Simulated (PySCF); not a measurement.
# C4H15NOSi3 (SMILES CN(C)C(=O)[SiH2]C([SiH3])[SiH3]): what the fields show

```yaml
atoms:
  - { symbol: C, position_ang: [-2.8561, -0.9666, 0.2066] }
  - { symbol: N, position_ang: [-2.2557, 0.3385, 0.2184] }
  - { symbol: C, position_ang: [-3.1176, 1.4557, 0.5196] }
  - { symbol: C, position_ang: [-0.9337, 0.5520, -0.0124] }
  - { symbol: O, position_ang: [-0.4299, 1.6699, 0.0234] }
  - { symbol: Si, position_ang: [0.2883, -0.8943, -0.4196] }
  - { symbol: C, position_ang: [1.8976, -0.0394, -0.8187] }
  - { symbol: Si, position_ang: [2.4098, 1.1560, 0.5685] }
  - { symbol: Si, position_ang: [3.2857, -1.2321, -1.2558] }
  - { symbol: H, position_ang: [-3.6468, -1.0366, -0.5604] }
  - { symbol: H, position_ang: [-2.1060, -1.7385, -0.0134] }
  - { symbol: H, position_ang: [-3.3083, -1.2041, 1.1849] }
  - { symbol: H, position_ang: [-3.5785, 1.3375, 1.5149] }
  - { symbol: H, position_ang: [-2.5091, 2.3681, 0.5065] }
  - { symbol: H, position_ang: [-3.9243, 1.5417, -0.2279] }
  - { symbol: H, position_ang: [0.4230, -1.8029, 0.7631] }
  - { symbol: H, position_ang: [-0.2133, -1.7153, -1.5681] }
  - { symbol: H, position_ang: [1.6924, 0.5760, -1.7139] }
  - { symbol: H, position_ang: [3.8562, 0.8933, 0.8818] }
  - { symbol: H, position_ang: [1.6539, 0.8818, 1.8274] }
  - { symbol: H, position_ang: [2.2938, 2.5830, 0.1642] }
  - { symbol: H, position_ang: [2.8668, -2.1617, -2.3532] }
  - { symbol: H, position_ang: [3.6510, -2.0569, -0.0633] }
  - { symbol: H, position_ang: [4.4967, -0.4836, -1.7111] }
```

Geometry: PBE0-D3(BJ)/def2-SVP.

Computed with PBE0/pcSseg-1, SCF density, gas phase, non-relativistic in PySCF.

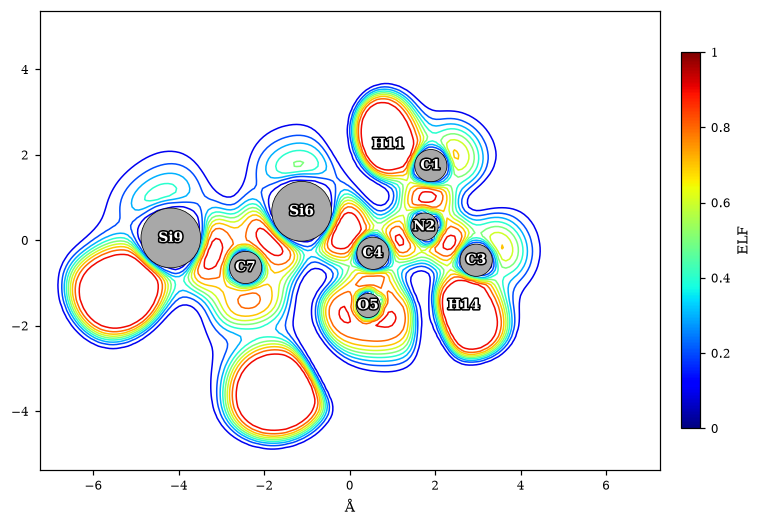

Figure 1. Electron localisation function on the plane of atoms N2, C3 and H14. Grey discs cover the atomic cores.

> What do the fields say about this system?

The plane passes through C, N, O, Si and H nuclei. C–O (1.23 Å): the ELF peaks at about 0.85 between the atoms; a short, multiple covalent bond. C–N (1.36 Å): the ELF peaks at about 0.90 between the atoms (localised, covalent bonding). C–Si (1.87 Å): the ELF peaks at about 0.95 between the atoms: localised, covalent bonding. C–H (1.10 Å): the ELF climbs to about 1 towards the hydrogen, as it does in any bond to H; an ordinary covalent bond to hydrogen. C–N (1.44 Å): the ELF peaks at about 0.95 between the atoms: a covalent bond. The ELF also peaks beside O5, away from the bonds: lone-pair regions.

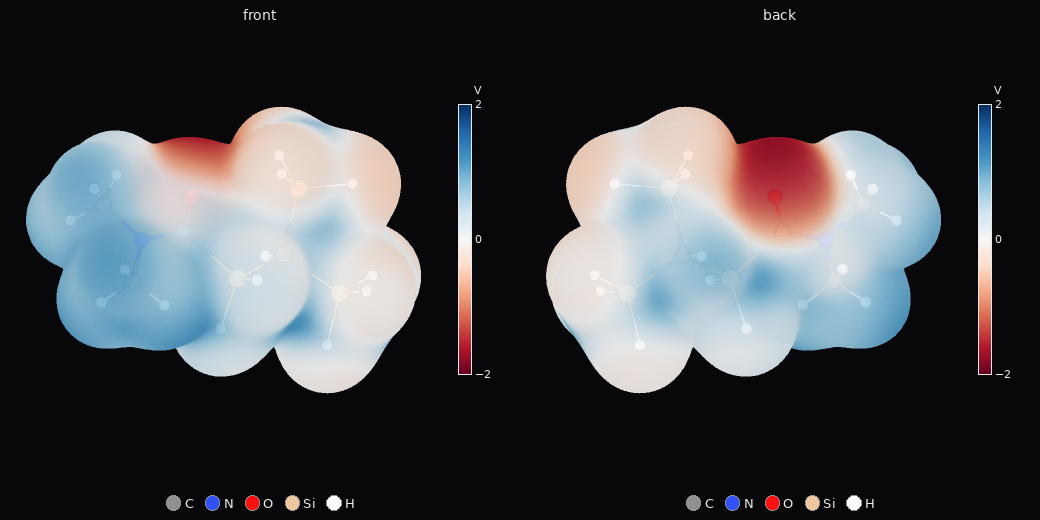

Figure 2. The molecular electrostatic potential painted on the density surface at 0.002 e/bohr³, seen from the front and from behind; the colour scale runs from red (negative) to blue (positive).

> Where is the surface potential most negative and most positive?

The most negative region (about −1.7 V) lies over O5, the most positive (about +1.2 V) over Si6, Si9 and H11. O5 is a likely acceptor of a hydrogen bond.

Timing: the PBE0/pcSseg-1 NMR shielding run behind this (24 atoms in its input) needed 80 s of wall time on one thread of Arm Neoverse V1, with a peak memory of 1.3 GiB. The host was shared with other jobs.
